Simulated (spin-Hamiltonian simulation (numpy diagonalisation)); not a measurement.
# Powder EPR of Cd⁺ at 9.4 GHz

This powder spectrum is simulated, not measured: a spin Hamiltonian for Cd⁺ (an ion with a single 5s electron) with chosen parameters was diagonalised for many field directions at 9.4 GHz.

| parameter | value |
| --- | --- |
| electron spin S | 1/2 |
| g along x, y, z | 1.9879, 1.9835, 1.9880 |
| A(¹¹³Cd) along x, y, z (MHz) | −14370, −14370, −14370 |
| isotopes | natural |
| microwave frequency (GHz) | 9.4 |
| line width, peak to peak (mT) | 3.2 |

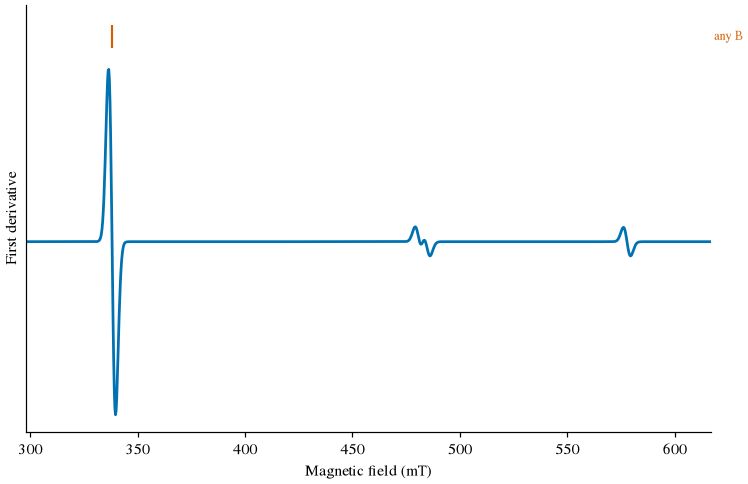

The mark above the curve shows the computed position, which hardly depends on the direction of the field, hyperfine splitting left out.

**Where do ¹¹³Cd atoms absorb, and why not evenly on both sides of 338 mT?** At 484.2 mT for a field along z. The hyperfine coupling of 14.4 GHz isn't small beside the microwave quantum of 9.4 GHz, so electron and nuclear spin don't follow the field separately. ¹¹¹Cd, whose coupling is 4 % smaller, absorbs at 480.4 and 577.5 mT.
